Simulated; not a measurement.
# KTa: a trial structure relaxed, part 2 of 2

Where does this trial cell of KTa go when cell and atoms are let free?

DFT PBE, scalar-relativistic, plane waves, PAW. The steps go on from the part before.

### 4 Full relaxation

The end of the coarse run is made exact in the group found at a tolerance of 0.06 Å and reduced to its primitive cell.

File input.yaml:

```yaml
crystal:
  lattice:
    - [0.0, 3.6873512511, 3.6873512511]
    - [3.6873512511, 0.0, 3.6873512511]
    - [3.6873512511, 3.6873512511, 0.0]
  atoms:
    - { symbol: K, position: [0.75, 0.75, 0.75] }
    - { symbol: K, position: [0.5, 0.5, 0.5] }
    - { symbol: Ta, position: [0.25, 0.25, 0.25] }
    - { symbol: Ta, position: [0.0, 0.0, 0.0] }
basis:
  ecutwfc: 420
kpoints:
  mp_grid: { grid: [12, 12, 12] }
hamiltonian:
  xc: pbe
scf:
  occupations: { method: gaussian, width: 0.1 }
output:
  forces: true
  stress: true
  eigenvalues: true
  write_density: true
  write_potential: true
  elf: true
  volumetric_format: npy
relax:
  adjacent_minimum: "off"
  f_tol: 0.01
  max_steps: 80
  cell: { stress_tol: 0.05 }
```

Command:

```sh
$ dft run input.yaml --threads 1 --pin off --max-ram 2048MiB --backend cpu --events-out ev --progress --plain --runs-dir out
```

Output, shortened:

```text
Warning: RAYON_NUM_THREADS=1 ignored (pool sized by the plan → 1); use --threads N
[...]
Pseudopotentials: kind: paw
Pseudopotential: K, paw, valence charge 9, recommended cutoff 420 eV (normal), K.paw
Pseudopotential: Ta, paw, valence charge 13, recommended cutoff 420 eV (normal), Ta.paw
Functional definition: PBE
[...]
Crystal: 4 atoms, lattice volume = 100.271 Å³
Basis set: ecut = 420 eV, 1917 PW (Γ), exchange–correlation on 72×72×72 points (8 copies of the dense FFT grid, shifted against one another)
Bands: 27, of which v1, the nominal top of the filled ones, is band 22 counted from 1 (21 counted from 0)
Symmetry: 48 space group operations
Space group: Fd-3m (ITA 227), of the structure as read, at distance tolerance 4.6e-5 Å
k-points: 72 of 1728
[...]
SCF iter   1: F=—  HF=-22932.602183 eV  |F-HF|=—  |Δ(HF+E_count)|=         —  Δρ=6.57e-3  dr2=6.80e-2  ethr=1.77e-3  ⟨swp⟩=5.9  Hψ=8947  notcnv=0
[...]
  atom   4  Ta    -0.00000000    -0.00000000     0.00000000
[...]
--- Stress (GPa, compression-positive) ---
       -0.037175       0.000000       0.000000
        0.000000      -0.037175       0.000000
        0.000000       0.000000      -0.037175
  P = ⅓ Tr σ = -0.0372 GPa (-0.372 kbar)
--- Band table (eV; the first three rows and the last of 72) ---
[... band rows left out ...]
[...]
--- Relaxed structure (2 steps of the walk, 2 accepted, 1 SCFs on fresh bases) ---
  F+E_penalty+E_count = -22932.58600293 eV   max|allowed force component| = 1.706e-17 eV/Å   (the final SCF, on the basis selected at the relaxed cell)
  cell:  # Å, volume = 101.1576 Å³
    - [-3.5876594098805867e-35, 3.698191923821877, 3.698191923821877]
    - [3.698191923821877, -5.254602408923578e-35, 3.698191923821877]
    - [3.698191923821877, 3.698191923821877, -2.7915075297406504e-35]
  atoms:
    - { symbol: K, position: [0.75, 0.75, 0.75] }
    - { symbol: K, position: [0.5, 0.5, 0.5] }
    - { symbol: Ta, position: [0.25, 0.25, 0.25] }
    - { symbol: Ta, position: [1.734222978232844e-35, -1.7478247270817285e-35, 6.596848191709248e-36] }
```

Wall time 9.2 s (1 thread of AMD EPYC 9R45 (Zen 5), shared host); peak memory 0.54 GiB.

Step by step:

| step | energy from step 1 (eV/cell) | largest force component (eV/Å) | pressure (GPa) | volume (Å³) |
| --- | --- | --- | --- | --- |
| 1 | 0.0000 | 0.0000 | 0.36 | 100.27 |
| 2 | -0.0008 | 0.0000 | -0.04 | 101.16 |
| 3 | -0.0009 | 0.0000 | -0.04 | 101.16 |

Step 1 is the start. Step 3 repeats the geometry before it on a plane-wave basis chosen anew for that cell, so its energy need not be comparable with the rows above.

Lengths and angles in the start's conventional setting:

|  | before | after | change |
| --- | --- | --- | --- |
| a (Å) | 7.375 | 7.396 | +0.3 % |
| b (Å) | 7.375 | 7.396 | +0.3 % |
| c (Å) | 7.375 | 7.396 | +0.3 % |
| volume (Å³/atom) | 25.07 | 25.29 | +0.9 % |
| shortest distance (Å) | 3.193 | 3.203 | +0.3 % |
| space group (0.01 Å) | Fd-3m | Fd-3m | same |

The run keeps the 48 symmetry operations of the start, so it could not have lowered the symmetry.

The maps below are laid out on this run's own conventional cell (a, b, c = 7.396, 7.396, 7.396 Å).

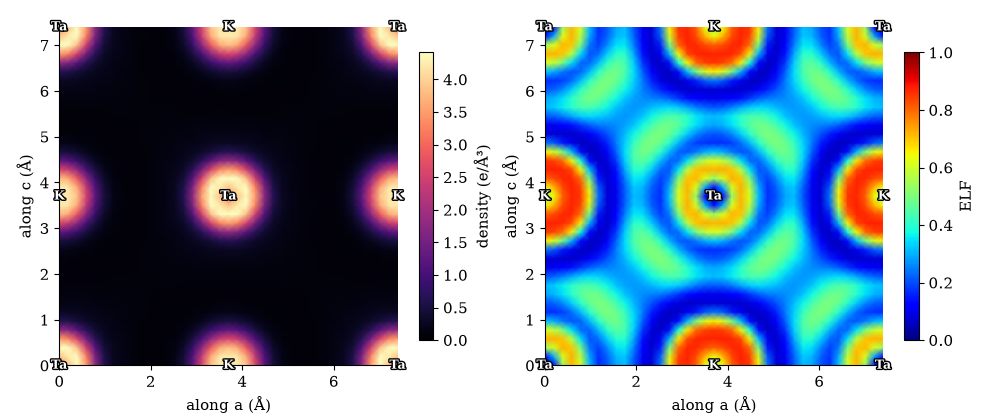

Density (left) and ELF (right) in a lattice plane of the grid's cell (edges 7.40 and 7.40 Å, at 0.000 of the third edge), which holds K and Ta. Only atoms in the plane are labelled. Both are smooth fields of the valence electrons: close to the nuclei they are not physical.

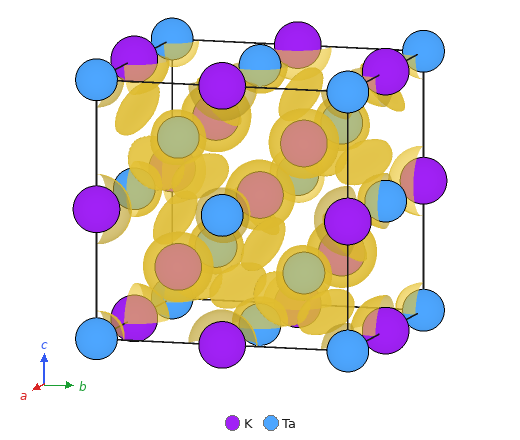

Surface of ELF = 0.60, drawn in one cell.

The highest ELF values outside the cores: 0.66 on the Ta–Ta line, 1.6 Å from Ta.

### 5 Summary of results

The summary covers parts 1 to 2. Changes of volume or cell count from the first structure of part 1.

```
                              quantity                                                                      value
symmetry at the end (tolerance 0.05 Å)                                                space group Fd-3m (No. 227)
                     conventional cell  a = 7.396 Å, b = 7.396 Å, c = 7.396 Å, α = 90.00°, β = 90.00°, γ = 90.00°
                                volume                                                              25.29 Å³/atom
              energy over the elements                                                              +1.88 eV/atom
                       gap on the mesh                                                               none (metal)
```

What this shows: The space group Fd-3m (No. 227) is kept, and the volume per atom shrinks by 39.9 % from the first guess. The formation energy is positive, so the separate elements lie lower. No finished test with a distortion of lower symmetry is shown, so the end may be a saddle point. The runs treat Ta without spin-orbit coupling.
